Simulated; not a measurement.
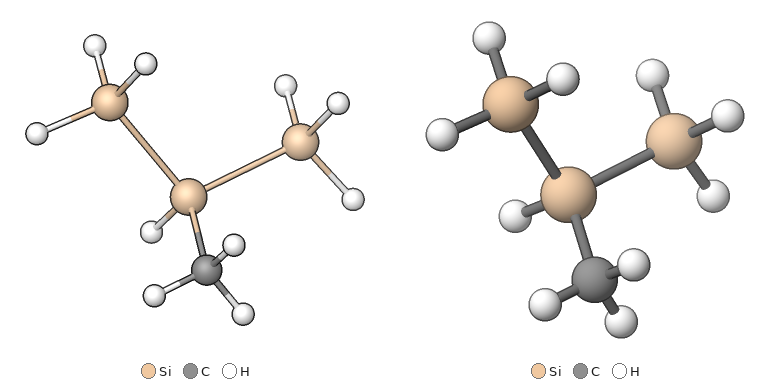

Two views of one molecule.

**What is the molecular formula?**

CH10Si3, 14 atoms: 1 carbon, 10 hydrogen and 3 silicon.

**How many atoms are distinct by symmetry?**

9: 1 Si, 2 Si, 1 C, 1 H, 2 H, 2 H, 2 H, 2 H, 1 H.

**How many bonds of each kind are drawn?**

7 Si–H, 3 C–H, 2 Si–Si, 1 C–Si. Sticks follow a distance rule.

**Which point group does it belong to?**

Cs.

The parts below concern this one geometry. Atoms keep their numbers from picture to picture. Computed geometry: PBE0-D4/def2-TZVP optimisation.

**Geometry**

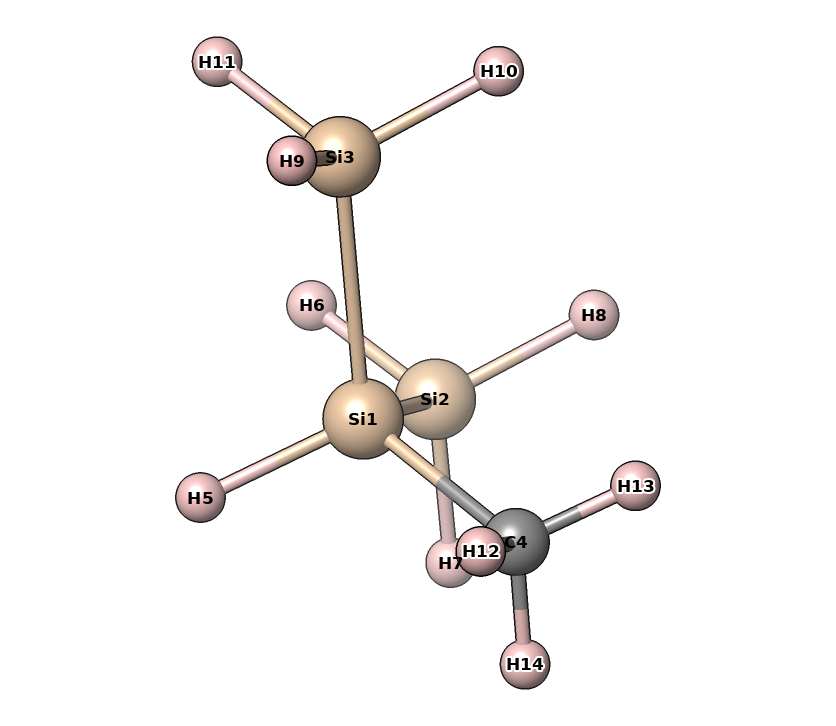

Si2 lies behind Si1. The molecule seen a little off the Si1–Si2 bond, Si1 in front. Depth is shown by fading: the farther an atom, the more it takes the colour of the background.

**What is the torsion angle Si3–Si1–Si2–H6? The sign is positive where the front bond must turn clockwise to cover the back bond.**

−59°, synclinal (gauche). The bonds about Si1–Si2 are staggered.

**Thermal motion**

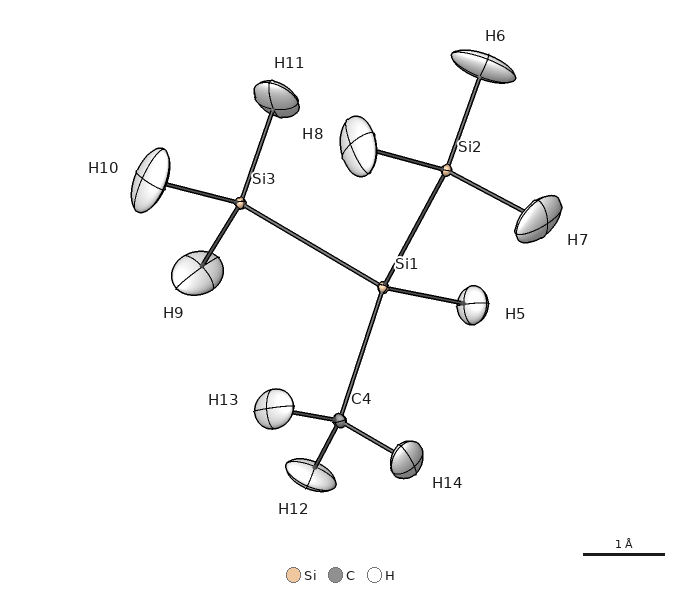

Displacement ellipsoids at the 50 % level, from the internal vibrations of the free molecule (harmonic, no overall translation or rotation; no half-axis is drawn under 0.075 Å). Vibrations computed with RKS PBE0-D4/def2-TZVP. Temperature: 0 K (zero-point motion alone).

List U_eq and the three principal root-mean-square amplitudes for each kind of atom.

```
    atom  U_eq (Å²)   rms amplitudes (Å)
     Si1     0.0015  0.032, 0.038, 0.045
Si2, Si3     0.0012  0.019, 0.033, 0.047
      C4     0.0031  0.036, 0.060, 0.066
      H5     0.0202  0.096, 0.157, 0.164
 H6, H11     0.0387  0.091, 0.182, 0.274
  H7, H9     0.0381  0.096, 0.179, 0.270
 H8, H10     0.0393  0.087, 0.184, 0.276
H12, H14     0.0263  0.093, 0.154, 0.216
     H13     0.0277  0.080, 0.160, 0.226
```

**Charges**

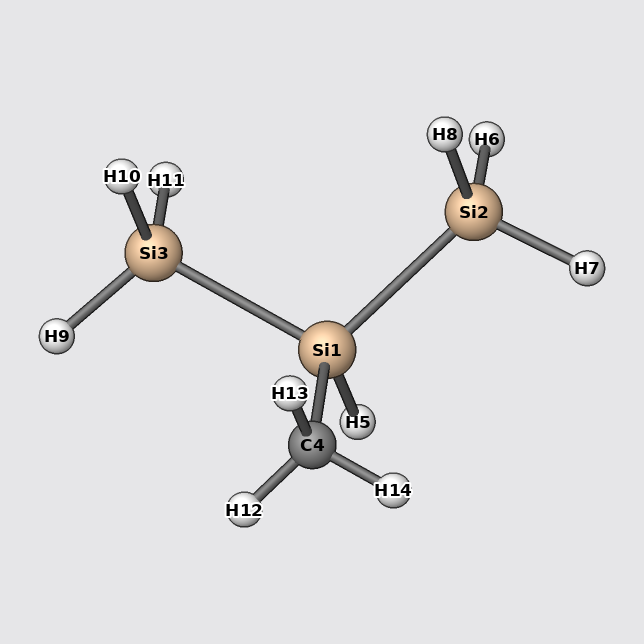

The questions are on Mulliken charges. Level of theory: RKS PBE0-D4/def2-TZVP.

**Which atom carries the highest charge (most positive or least negative)?**

H12, H13, H14 (0.15 e).

**And the lowest?**

C4 (−0.49 e).

Give the Mulliken charges atom by atom.

| atom | value (e) |
| --- | --- |
| Si1 | 0.11 |
| Si2 | 0.01 |
| Si3 | 0.01 |
| C4 | −0.49 |
| H5 | −0.01 |
| H6 | −0.01 |
| H7 | −0.01 |
| H8 | −0.01 |
| H9 | −0.01 |
| H10 | −0.01 |
| H11 | −0.01 |
| H12 | 0.15 |
| H13 | 0.15 |
| H14 | 0.15 |

**Vibrations**

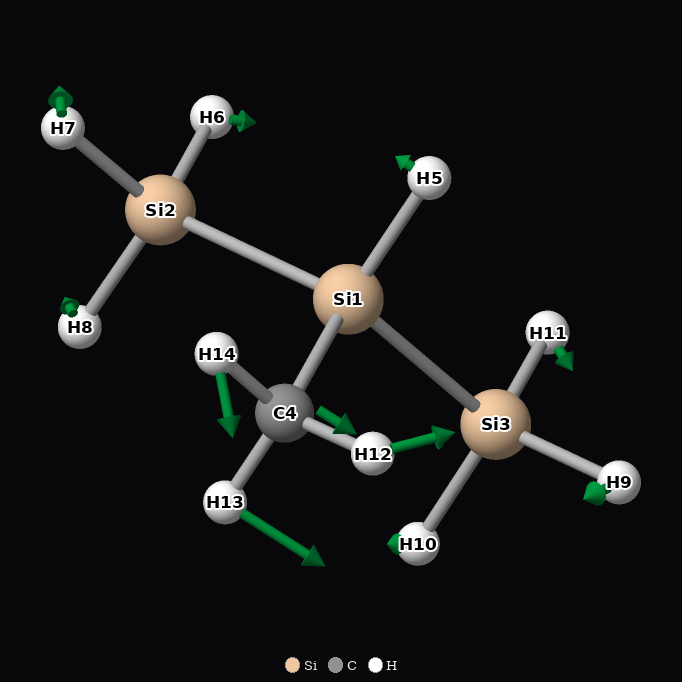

The arrows show one normal mode. Harmonic vibrations computed with RKS PBE0-D4/def2-TZVP at a stationary point of the same level.

**At what wavenumber does it lie?**

140 cm⁻¹; it is mode 4 of 36 counted from the lowest.

Mulliken values depend strongly on the basis set and can even reverse the polarity of a bond.

Wall times with 14 atoms in the input: PBE0-D4/def2-TZVP relaxation, 6.5 s; PBE0-D4/def2-TZVP vibrational analysis, 75 s. They ran on one NVIDIA H100 GPU, with 4 threads of AMD EPYC 7R13. Launch command: `dft run in.yaml --threads 4 --pin off --events-out ev --progress --plain --max-ram 46080MiB --backend cuda --devices 0, --max-vram 37GiB`. Each time covers all that its run computed. The hosts and some GPUs were shared with other jobs. The program was a development build.
